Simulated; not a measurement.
# A CdS/MgSe heterostructure: alignment and tunnelling, part 3 of 5

Wanted: offsets, T(E) and decay with thickness for CdS/MgSe. The lead is CdS zinc blende(001) and the layer set into it MgSe zinc blende(001), on a common net of side 4.243 Å (+1.0 % and +0.0 % against typed lattice constants near PBE's). Layer spacings come from each crystal relaxed along the normal on that net, and the joins take bond lengths estimated from both crystals. The first steps treat the bulk crystals alone. r2SCAN has lattice constants of its own, so the true strain differs.

r2SCAN DFT, plane waves, PAW files (the session's first sound run).

So far, slowest decay in the lead, at its filling level (Å⁻¹): step 6 (transmission through the layer, stack CdS 12 / MgSe 2 …) 0.119.

**7. Transmission through the layer, stack CdS 12 / MgSe 6, barrier thickness 8.94 Å**

Level of this step: r2SCAN DFT, plane waves, PAW files; ballistic transmission by layer matching, the first crystal as both leads.

System of this step: CdS (12) / MgSe (6). The cell holds 18 atoms: 6 Cd, 6 S, 3 Mg and 3 Se. Its edges and angles: a = 4.243 Å, b = 4.243 Å, c = 26.037 Å, α = 85.3°, β = 85.3°, γ = 90.0°. Regions: 0: CdS, 12 atoms (6 Cd and 6 S); 1: MgSe, 6 atoms (3 Mg and 3 Se). The structure's axis is c.

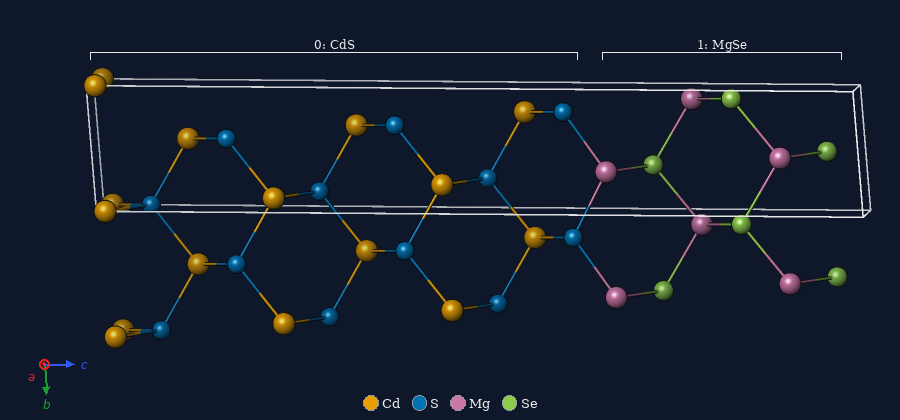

The cell of this step (cadmium orange, sulfur blue, magnesium pink, selenium green). Bonds to atoms that aren't drawn are left out. 1×2×1 cells are drawn. Some periodic images of atoms are drawn too.

A thicker layer on the same net, with the same lead.

Contents of input.yaml:

```yaml
crystal:
  lattice:
    - [4.243, 0.0, 0.0]
    - [0.0, 4.243, 0.0]
    - [2.1215, 2.1215, 25.8632547598]
  atoms:
    - { symbol: Cd, position: [0.0, 0.0, 0.0] }
    - { symbol: S, position: [0.4725037481, -0.0274962519, 0.0549925037] }
    - { symbol: Cd, position: [0.4450074963, 0.4450074963, 0.1099850074] }
    - { symbol: S, position: [-0.0824887556, 0.4175112444, 0.1649775111] }
    - { symbol: Cd, position: [-0.1099850074, -0.1099850074, 0.2199700148] }
    - { symbol: S, position: [0.3625187407, -0.1374812593, 0.2749625185] }
    - { symbol: Cd, position: [0.3350224889, 0.3350224889, 0.3299550222] }
    - { symbol: S, position: [-0.192473763, 0.307526237, 0.3849475259] }
    - { symbol: Cd, position: [-0.2199700148, -0.2199700148, 0.4399400296] }
    - { symbol: S, position: [0.2525337333, -0.2474662667, 0.4949325333] }
    - { symbol: Cd, position: [0.2250374815, 0.2250374815, 0.549925037] }
    - { symbol: S, position: [-0.3024587704, 0.1975412296, 0.6049175407] }
    - { symbol: Mg, position: [-0.3271770553, -0.3271770553, 0.6543541107] }
    - { symbol: Se, position: [0.1444434287, -0.3555565713, 0.7111131425] }
    - { symbol: Mg, position: [0.1160639128, 0.1160639128, 0.7678721744] }
    - { symbol: Se, position: [-0.4123156032, 0.0876843968, 0.8246312063] }
    - { symbol: Mg, position: [-0.4406951191, -0.4406951191, 0.8813902382] }
    - { symbol: Se, position: [0.030925365, -0.469074635, 0.9381492701] }
kpoints:
  mp_grid: { grid: [6, 6, 1] }
scf:
  occupations: { method: fixed }
  max_iter: 120
hamiltonian:
  xc: r2scan
output:
  eigenvalues: true
  transmission:
    leads: [[5, 7]]
    kpoints: [[0.0, 0.0]]
    e_range: [-1.5, 3.4]
    de: 0.06
  write_potential: true
  write_density: true
  volumetric_format: npy
  elf: true
```

Run with:

```console
$ dft run input.yaml --threads 4 --pin off --max-ram 10240MiB --backend cpu --events-out ev --progress --plain --runs-dir out
```

Numbers of over 12 decimals in the logs are rounded to 6 here.

The log of the run:

```text
[...]
Crystal: 18 atoms, lattice volume = 465.617 Å³
Basis set: ecut = 500 eV, 11831 PW (Γ), exchange–correlation on 128×128×768 points (64 copies of the dense FFT grid, shifted against one another)
Bands: 141, of which v1, the nominal top of the filled ones, is band 117 counted from 1 (116 counted from 0)
Symmetry: 1 space group operations
k-points: 20 of 36 (time reversal used)
[...]
SCF iter   1: F=—  HF=-77276.014096 eV  |F-HF|=—  |Δ(HF+E_count)|=         —  Δρ=5.82e-3  dr2=1.64e-1  dr2_τ=1.15e-1  ethr=1.77e-3  ⟨swp⟩=5.0  Hψ=8430  notcnv=0  defer=429
[...]
SCF iter   8: F=-77276.130797 eV  HF=-77276.130797 eV  |F-HF|=2.36e-9  |Δ(HF+E_count)|=   1.29e-7  Δρ=2.02e-6  dr2=2.63e-8  dr2_τ=1.31e-9  ethr=4.27e-11  ⟨swp⟩=12.1  Hψ=13606  notcnv=0
SCF 1 converged in 8 iterations: F = -77276.130797 eV  dr2 = 2.63e-8
[...]
transmission: 4 of 35 steps passed
transmission: 8 of 35 steps passed
[...]
transmission: 35 of 35 steps passed
SCF converged after 8 iterations
Free energy (F): -77276.130797 eV
[...]
Internal energy: -77276.130797 eV  (E = F + TS)
E sigma→0 (E₀):  -77276.130797 eV
Fermi energy:    5.494137 eV
[...]
--- Band table (eV; the first three rows and the last of 20) ---
  k-point 0: bands = [... 113 lower, 5.2511, 5.3939, 5.4897, 5.4941, 7.2905, 8.1290, 8.5803, 9.2272, ... 20 higher]
  k-point 1: bands = [... 113 lower, 5.1570, 5.2714, 5.3210, 5.3358, 8.0601, 8.4565, 8.9277, 9.5394, ... 20 higher]
  k-point 2: bands = [... 113 lower, 4.9623, 4.9881, 5.0012, 5.0883, 8.9338, 9.0035, 9.0987, 9.3465, ... 20 higher]
  k-point 19: bands = [... 113 lower, 3.9621, 3.9767, 3.9914, 4.0260, 9.2488, 9.4284, 9.5920, 9.9341, ... 20 higher]
--- Transmission ---
  basis      : 185 plane waves across, 35 finite elements along
  points     : 1, as listed
[...]
channels       : 0.000000e0 a spin
[...]
slowest decay  : 0.1186 /Å at (0.0000, 0.0000)
  junction   : crystal 0 to crystal 0, 8.48 to 31.50 Å
    transmission   : 0.000000e0 a spin
[...]
```

The job ended after 84 s (4 threads of Arm Neoverse V2, shared host; peak memory 3.1 GiB).

Numbers from this step:

* free energy: -77276.1308 eV
* Fermi energy: 5.494 eV
* gap on the k-mesh: 1.796 eV
* potential step in the lower lead: 10.8 meV

One spin. Transmission, mean over the listed wavevectors against energy, zero at the highest filled level on the SCF mesh:

| energy (eV) | transmission, mean over the listed wavevectors |
| --- | --- |
| -1.500 | 1.14 |
| -1.260 | 2.93 |
| -1.020 | 1.80 |
| -0.660 | 2.47 |
| -0.480 | 1.31 |
| 0.000 | 0.238 |
| 0.480 | 0 |
| 1.020 | 0 |
| 1.500 | 0 |
| 1.980 | 0.104 |
| 2.520 | 0.218 |
| 3.000 | 0.365 |

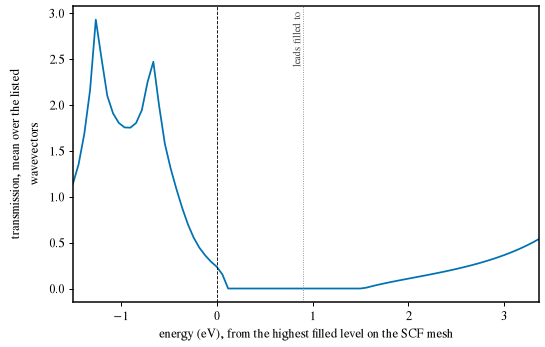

Transmission, mean over the listed wavevectors, plotted against energy.

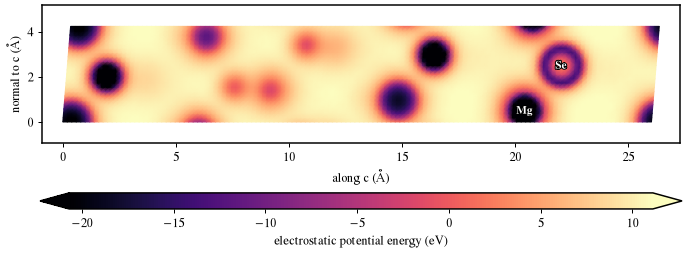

Electrostatic potential energy in the ca plane at fractional y = 0.088, with atoms of Mg and Se within 0.2 Å of it. With pseudopotentials it is smooth inside the atoms' cores, unlike the true potential.

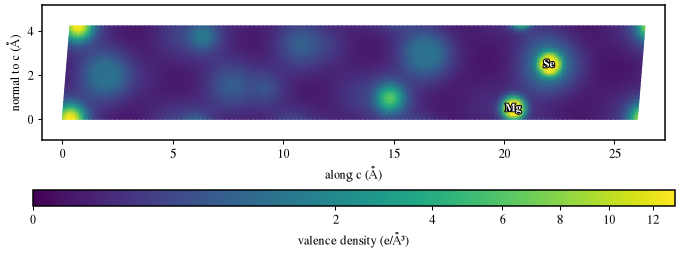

Valence density in the ca plane at fractional y = 0.088, with atoms of Mg and Se within 0.2 Å of it. It is the smooth field of the valence electrons, not physical close to the nuclei. The colour scale is stretched toward low values.

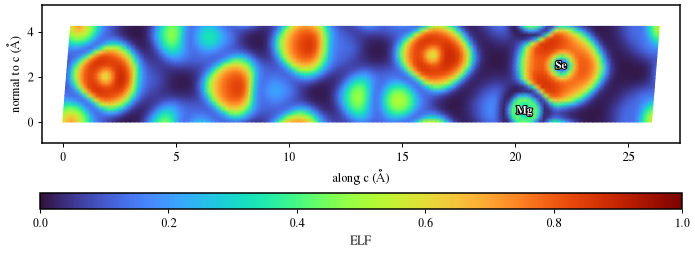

ELF in the ca plane at fractional y = 0.088, with atoms of Mg and Se within 0.2 Å of it. It is the smooth field of the valence electrons, not physical close to the nuclei.

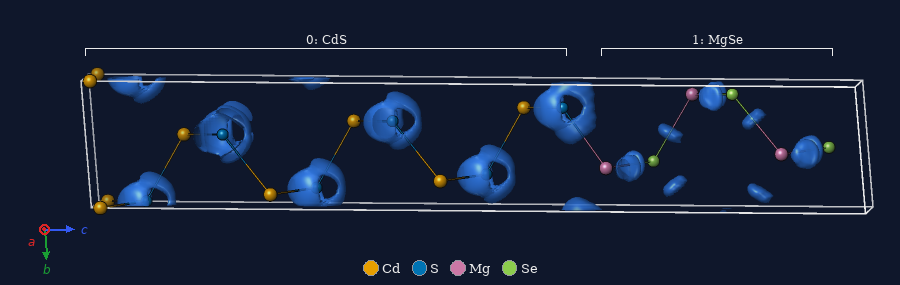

Surface of ELF = 0.84. Bonds to atoms that aren't drawn are left out.

At the listed wavevectors the lead's channels close after +0.06 eV and open again at +1.56 eV (grid energies). At +1.76 eV, 0.2 eV over the upper of these grid energies, the mean transmission is 0.058, and at -0.14 eV it is 0.39. In the worse lead the potential repeats within 11 meV, which the program lets pass.

**8. T(E) of the stack, stack CdS 12 / MgSe 8, barrier thickness 11.88 Å**

System of this step: CdS (12) / MgSe (8). The cell holds 20 atoms: 6 Cd, 6 S, 4 Mg and 4 Se. Cell: a = 4.243 Å, b = 4.243 Å, c = 28.799 Å, α = 90.0°, β = 90.0°, γ = 90.0°. Regions: 0: CdS, 12 atoms (6 Cd and 6 S); 1: MgSe, 8 atoms (4 Mg and 4 Se). The structure's axis is c.

A thicker layer on the same net, with the same lead.

Contents of input.yaml:

```yaml
crystal:
  lattice:
    - [4.243, 0.0, 0.0]
    - [0.0, 4.243, 0.0]
    - [0.0, 0.0, 28.7992013632]
  atoms:
    - { symbol: Cd, position: [0.0, 0.0, 0.0] }
    - { symbol: S, position: [0.5, 0.0, 0.04938627] }
    - { symbol: Cd, position: [0.5, 0.5, 0.0987725399] }
    - { symbol: S, position: [0.0, 0.5, 0.1481588099] }
    - { symbol: Cd, position: [0.0, 0.0, 0.1975450798] }
    - { symbol: S, position: [0.5, 0.0, 0.2469313498] }
    - { symbol: Cd, position: [0.5, 0.5, 0.2963176197] }
    - { symbol: S, position: [0.0, 0.5, 0.3457038897] }
    - { symbol: Cd, position: [0.0, 0.0, 0.3950901597] }
    - { symbol: S, position: [0.5, 0.0, 0.4444764296] }
    - { symbol: Cd, position: [0.5, 0.5, 0.4938626996] }
    - { symbol: S, position: [0.0, 0.5, 0.5432489695] }
    - { symbol: Mg, position: [0.0, 0.0, 0.5876457077] }
    - { symbol: Se, position: [0.5, 0.0, 0.6386184164] }
    - { symbol: Mg, position: [0.5, 0.5, 0.6895911251] }
    - { symbol: Se, position: [0.0, 0.5, 0.7405638338] }
    - { symbol: Mg, position: [0.0, 0.0, 0.7915365425] }
    - { symbol: Se, position: [0.5, 0.0, 0.8425092512] }
    - { symbol: Mg, position: [0.5, 0.5, 0.8934819599] }
    - { symbol: Se, position: [0.0, 0.5, 0.9444546686] }
kpoints:
  mp_grid: { grid: [6, 6, 1] }
scf:
  occupations: { method: fixed }
  max_iter: 120
hamiltonian:
  xc: r2scan
output:
  eigenvalues: true
  transmission:
    leads: [[5, 7]]
    kpoints: [[0.0, 0.0]]
    e_range: [-1.5, 3.4]
    de: 0.06
  write_potential: true
  write_density: true
  volumetric_format: npy
```

The log of the run:

```text
[...]
Crystal: 20 atoms, lattice volume = 518.473 Å³
Basis set: ecut = 500 eV, 13177 PW (Γ), exchange–correlation on 128×128×864 points (64 copies of the dense FFT grid, shifted against one another)
Bands: 156, of which v1, the nominal top of the filled ones, is band 130 counted from 1 (129 counted from 0)
Symmetry: 4 space group operations
[...]
k-points: 16 of 36
[...]
k-point 15: bands = [... 126 lower, 3.8635, 3.8768, 3.8848, 3.8958, 9.1025, 9.1228, 9.6697, 9.6795, ... 22 higher]
--- Transmission ---
  basis      : 185 plane waves across, 39 finite elements along
  points     : 1, as listed
[...]
channels       : 0.000000e0 a spin
[...]
slowest decay  : 0.1188 /Å at (0.0000, 0.0000)
  junction   : crystal 0 to crystal 0, 8.48 to 34.44 Å
    transmission   : 0.000000e0 a spin
[...]
[key lines of the parts left out:]
SCF converged after 8 iterations
Free energy (F): -84683.597750 eV
Fermi energy:    5.347098 eV
```

Elapsed: 79 s, on 4 threads; peak memory 3.4 GiB.

One spin. The transmission, mean over the listed wavevectors by energy, zero at the highest filled level on the SCF mesh:

| energy (eV) | transmission, mean over the listed wavevectors |
| --- | --- |
| -1.5000 | 0.728 |
| -1.3200 | 2.11 |
| -1.2600 | 1.72 |
| -1.0200 | 2.56 |
| -0.9600 | 2.98 |
| -0.7800 | 1.89 |
| -0.5400 | 2.36 |
| -0.4800 | 1.68 |
| -0.2400 | 0.316 |
| 0.0000 | 0.122 |
| 0.2400 | 0 |
| 0.4800 | 0 |
| 0.7200 | 0 |
| 1.0200 | 0 |
| 1.2600 | 0 |
| 1.5000 | 0 |
| 1.7400 | 0.0148 |
| 1.9800 | 0.0322 |
| 2.2200 | 0.0535 |
| 2.5200 | 0.0936 |
| 2.7600 | 0.148 |
| 3.0000 | 0.242 |
| 3.2400 | 0.410 |

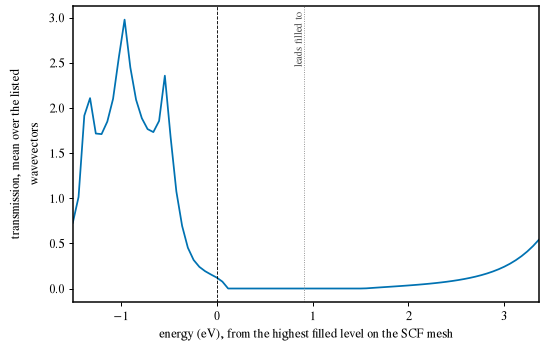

Transmission, mean over the listed wavevectors against energy.

At the listed wavevectors the lead's channels close after +0.06 eV and open again at +1.56 eV (grid energies). At +1.76 eV, 0.2 eV over the upper of these grid energies, the mean transmission is 0.016, and at -0.14 eV it is 0.21. In the worse lead the potential repeats within 9.7 meV, which the program lets pass.

**9. Transmission through the layer, stack CdS 12 / MgSe 10, barrier thickness 14.81 Å**

System of this step: CdS (12) / MgSe (10). The cell holds 22 atoms: 6 Cd, 6 S, 5 Mg and 5 Se. Cell: a = 4.243 Å, b = 4.243 Å, c = 31.877 Å, α = 86.2°, β = 86.2°, γ = 90.0°. Regions: 0: CdS, 12 atoms (6 Cd and 6 S); 1: MgSe, 10 atoms (5 Mg and 5 Se). The structure's axis is c.

A thicker layer on the same net, with the same lead.

Contents of input.yaml:

```yaml
crystal:
  lattice:
    - [4.243, 0.0, 0.0]
    - [0.0, 4.243, 0.0]
    - [2.1215, 2.1215, 31.7351479665]
  atoms:
    - { symbol: Cd, position: [0.0, 0.0, 0.0] }
    - { symbol: S, position: [0.4775913266, -0.0224086734, 0.0448173468] }
    - { symbol: Cd, position: [0.4551826532, 0.4551826532, 0.0896346937] }
    - { symbol: S, position: [-0.0672260202, 0.4327739798, 0.1344520405] }
    - { symbol: Cd, position: [-0.0896346937, -0.0896346937, 0.1792693873] }
    - { symbol: S, position: [0.3879566329, -0.1120433671, 0.2240867341] }
    - { symbol: Cd, position: [0.3655479595, 0.3655479595, 0.268904081] }
    - { symbol: S, position: [-0.1568607139, 0.3431392861, 0.3137214278] }
    - { symbol: Cd, position: [-0.1792693873, -0.1792693873, 0.3585387746] }
    - { symbol: S, position: [0.2983219393, -0.2016780607, 0.4033561215] }
    - { symbol: Cd, position: [0.2759132659, 0.2759132659, 0.4481734683] }
    - { symbol: S, position: [-0.2464954076, 0.2535045924, 0.4929908151] }
    - { symbol: Mg, position: [-0.2666401159, -0.2666401159, 0.5332802319] }
    - { symbol: Se, position: [0.2102313752, -0.2897686248, 0.5795372496] }
    - { symbol: Mg, position: [0.1871028663, 0.1871028663, 0.6257942673] }
    - { symbol: Se, position: [-0.3360256425, 0.1639743575, 0.672051285] }
    - { symbol: Mg, position: [-0.3591541514, -0.3591541514, 0.7183083028] }
    - { symbol: Se, position: [0.1177173398, -0.3822826602, 0.7645653205] }
    - { symbol: Mg, position: [0.0945888309, 0.0945888309, 0.8108223382] }
    - { symbol: Se, position: [-0.428539678, 0.071460322, 0.8570793559] }
    - { symbol: Mg, position: [-0.4516681868, -0.4516681868, 0.9033363736] }
    - { symbol: Se, position: [0.0252033043, -0.4747966957, 0.9495933913] }
kpoints:
  mp_grid: { grid: [6, 6, 1] }
scf:
  occupations: { method: fixed }
  max_iter: 120
hamiltonian:
  xc: r2scan
output:
  eigenvalues: true
  dos: { projected: true, e_range: [-5, 7], de: 0.05 }
  transmission:
    leads: [[5, 7]]
    kpoints: [[0.0, 0.0]]
    e_range: [-1.5, 3.4]
    de: 0.06
  write_potential: true
  write_density: true
  volumetric_format: npy
checkpoint:
  write: b10.run
  compress: false
  write_wavefunctions: false
```

The log of the run:

```text
[...]
Crystal: 22 atoms, lattice volume = 571.329 Å³
Basis set: ecut = 500 eV, 14499 PW (Γ), exchange–correlation on 128×128×960 points (64 copies of the dense FFT grid, shifted against one another)
Bands: 172, of which v1, the nominal top of the filled ones, is band 143 counted from 1 (142 counted from 0)
Symmetry: 1 space group operations
k-points: 20 of 36 (time reversal used)
[...]
k-point 19: bands = [... 139 lower, 3.7666, 3.7779, 3.7798, 3.7986, 8.9390, 9.0426, 9.2270, 9.4545, ... 25 higher]
--- Transmission ---
  basis      : 185 plane waves across, 43 finite elements along
  points     : 1, as listed
[...]
channels       : 0.000000e0 a spin
[...]
slowest decay  : 0.1189 /Å at (0.0000, 0.0000)
  junction   : crystal 0 to crystal 0, 8.48 to 37.37 Å
    transmission   : 0.000000e0 a spin
[...]
[key lines of the parts left out:]
SCF converged after 8 iterations
Free energy (F): -92091.064597 eV
Fermi energy:    5.231406 eV
```

It took 2.1 min on 4 threads; peak memory 4.2 GiB.

At the listed wavevectors the lead's channels close after +0.06 eV and open again at +1.56 eV (grid energies). At +1.76 eV, 0.2 eV over the upper of these grid energies, the mean transmission is 0.0046, and at -0.14 eV it is 0.11. In the worse lead the potential repeats within 8.8 meV, which the program lets pass.

**10. Comparing the runs**

Times are for 4 threads of Arm Neoverse V2, shared host. The runs compared:

| no. | barrier thickness (Å) | potential step in the lower lead (meV) | time | memory (GiB) |
| --- | --- | --- | --- | --- |
| 1 | 3.07 | 12.6 | 49 s | 2.1 |
| 2 | 8.94 | 10.8 | 84 s | 3.1 |
| 3 | 11.88 | 9.7 | 79 s | 3.4 |
| 4 | 14.81 | 8.8 | 2.1 min | 4.2 |

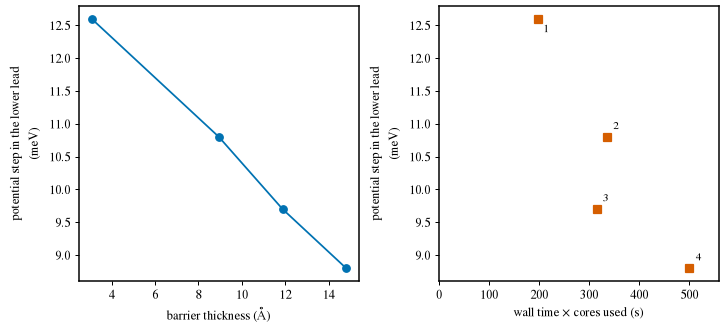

The series as plots; the last panel sets the first result against cost, with the runs numbered as in the table.

The runs together. Transmission, mean over the listed wavevectors against energy, zero at the highest filled level on the SCF mesh:

| energy (eV) | 3.07 | 8.94 | 11.88 | 14.81 |
| --- | --- | --- | --- | --- |
| -1.5000 | 1.45 | 1.14 | 0.728 | 0.900 |
| -1.2600 | 1.62 | 2.93 | 1.72 | 1.44 |
| -1.1400 | 1.69 | 2.10 | 1.85 | 2.63 |
| -1.0200 | 1.75 | 1.80 | 2.56 | 1.78 |
| -0.9600 | 1.77 | 1.75 | 2.98 | 1.81 |
| -0.7800 | 1.85 | 1.94 | 1.89 | 2.98 |
| -0.6600 | 1.88 | 2.47 | 1.73 | 1.96 |
| -0.5400 | 1.90 | 1.58 | 2.36 | 1.65 |
| -0.4800 | 1.90 | 1.31 | 1.68 | 2.06 |
| -0.2400 | 1.78 | 0.555 | 0.316 | 0.189 |
| 0.0000 | 0.667 | 0.238 | 0.122 | 0.0587 |
| 0.2400 | 0 | 0 | 0 | 0 |
| 0.4800 | 0 | 0 | 0 | 0 |
| 0.7200 | 0 | 0 | 0 | 0 |
| 1.0200 | 0 | 0 | 0 | 0 |
| 1.2600 | 0 | 0 | 0 | 0 |
| 1.5000 | 0.0731 | 0 | 0 | 0 |
| 1.7400 | 0.619 | 0.0536 | 0.0148 | 0.00417 |
| 1.9800 | 0.732 | 0.104 | 0.0322 | 0.00988 |
| 2.2200 | 0.779 | 0.151 | 0.0535 | 0.0184 |
| 2.5200 | 0.809 | 0.218 | 0.0936 | 0.0392 |
| 2.7600 | 0.821 | 0.283 | 0.148 | 0.0775 |
| 3.0000 | 0.826 | 0.365 | 0.242 | 0.171 |
| 3.2400 | 0.823 | 0.472 | 0.410 | 0.419 |

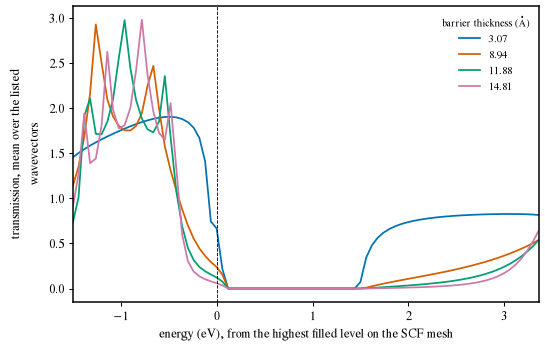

Transmission, mean over the listed wavevectors, plotted against energy.

**11. Band offsets**

This step: Band offsets by the line-up of averaged potentials, r2SCAN DFT, plane waves, PAW files.

The middles of both crystals in the thickest stack are taken as bulk-like. The averaged potential there ties each bulk run's band edges to one scale.

Contents of align.yaml:

```yaml
offset:
  left: { bulk: { run: CdS.run }, window: [4.93, 10.571], period: 2.8446 }
  right: { bulk: { run: MgSe.run }, window: [21.127, 26.064], period: 2.9359 }
  interface: { run: b10.run, axis: 3 }
```

Run with:

```console
$ dft align-bands align.yaml -- --threads 4 --pin off
```

The log of the run:

```text
valence offset -0.392 eV, conduction offset +1.453 eV (right less left)
  left: levels by r2scan on the potential of r2scan; from 4.93 to 10.57 Å its average varies by 0.0170 eV and climbs by -0.0170; the bulk's density to 0.00 %
  right: levels by r2scan on the potential of r2scan; from 21.13 to 26.06 Å its average varies by 0.0174 eV and climbs by -0.0174; the bulk's density to 0.00 %
  line-up +0.3817 eV
```

Wall time 0.07 s (4 threads).

This step gave:

```
valence-band offset                            : -0.3921 eV
conduction-band offset                         : 1.453 eV
line-up of the mean potentials                 : 0.3817 eV
climb of the potential across the left window  : -0.01702 eV
climb of the potential across the right window : -0.01740 eV
```

The valence offset is -0.39 eV. Inside the windows the averaged potential varies by 0.017 eV at most, within the program's limit of 0.03 eV. By hand: the valence edge lies +0.855 eV from the mean potential in the first crystal and +0.081 eV in the second, and the means differ by +0.382 eV across the join, so the offset is (+0.081) − (+0.855) + (+0.382) = -0.392 eV.

**12. The alignment as a diagram**

This step: Band alignment, r2SCAN DFT, plane waves, PAW files.

No new run: the edges on one scale.

The band alignment (eV, zero at the valence edge of the left side):

|  | conduction bottom | valence top |
| --- | --- | --- |
| CdS (r2SCAN) | 1.42 | 0.00 |
| MgSe (r2SCAN) | 2.88 | -0.39 |

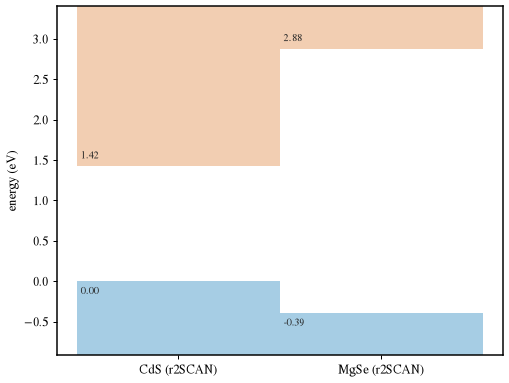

Band alignment. Shaded: valence and conduction bands.

(Continued in part 4 of 5.)

[Logs are printed without paths, hosts, clocks, repeated set-up lines and the standing remarks that a program may print on its own settings, such as how far it seeks lower states.]

[Hosts, paths, dates, database ids (printed as entryN), source tags and the programs' standing remarks are cut or masked in the printed files.]
